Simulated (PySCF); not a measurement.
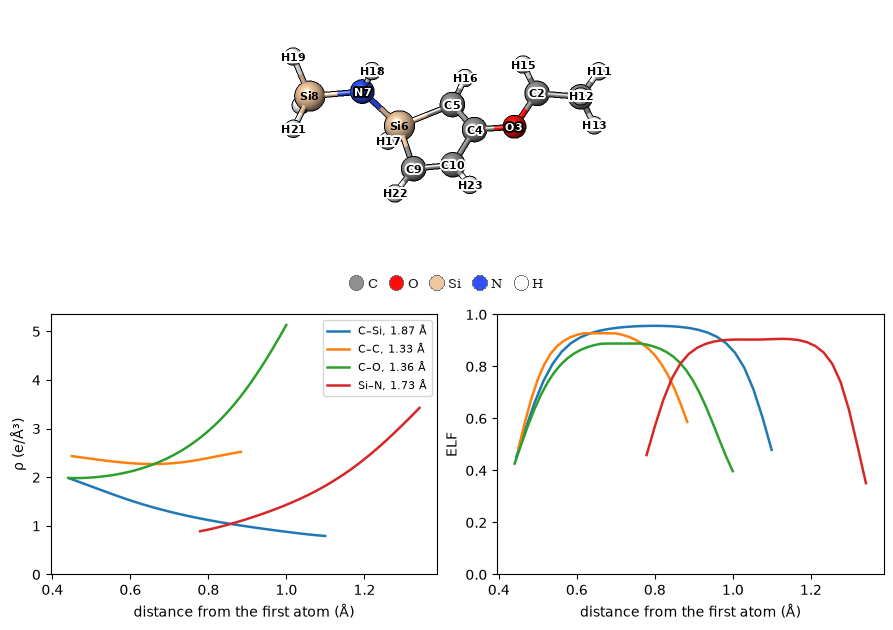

C6H13NOSi2. Electron density and electron localisation function along straight lines between neighbouring atoms. The curves leave out the atomic cores. The structure is drawn too.

Geometry: GFN2-xTB.

The calculation used PBE0/pcSseg-1, SCF density, gas phase, non-relativistic in PySCF.

```xyz
23

C    -4.3424    0.3702    0.5455
C    -2.9500   -0.1928    0.3113
O    -2.1012    0.8716   -0.0641
C    -0.8058    0.5757   -0.3315
C    -0.1828   -0.6134   -0.2872
Si    1.5952   -0.3844   -0.8236
N     2.7237   -0.9140    0.3798
Si    4.4439   -1.0479    0.2456
C     1.2960    1.4777   -0.9807
C     0.0171    1.7316   -0.7035
H    -5.0173   -0.4260    0.8466
H    -4.3110    1.1259    1.3259
H    -4.7151    0.8294   -0.3663
H    -2.9699   -0.9510   -0.4845
H    -2.5676   -0.6671    1.2266
H    -0.6838   -1.5307   -0.0366
H     1.9708   -1.0050   -2.0946
H     2.3700   -0.8818    1.3225
H     4.8818   -1.7193    1.4704
H     4.7160   -1.8429   -0.9494
H     5.0985    0.2602    0.1260
H     1.9832    2.2575   -1.2641
H    -0.4542    2.7035   -0.7211
```

**What can be read from the curves?**

C–Si (1.87 Å): the density is about 0.95 e/Å³ at the midpoint; the ELF peaks at about 0.95 between the atoms (localised, covalent bonding).
C–C (1.33 Å): ρ at the midpoint is about 2.3 e/Å³; the ELF peaks at about 0.95 between the atoms; a short, multiple covalent bond.
C–O (1.36 Å): ρ is about 2.3 e/Å³ halfway, with its minimum of 2 e/Å³ about 0.5 Å from C; the ELF peaks at about 0.90 between the atoms, as expected for a shared but strongly polarised pair.
Si–N (1.73 Å): ρ at the midpoint is about 1.1 e/Å³; the ELF peaks at about 0.90 between the atoms; a shared but strongly polarised pair.

The PBE0/pcSseg-1 NMR shielding run behind this (23 atoms in its input) took 2.4 min (wall time) on one thread of Arm Neoverse N1, with a peak memory of 1.1 GiB. The host was shared with other jobs.
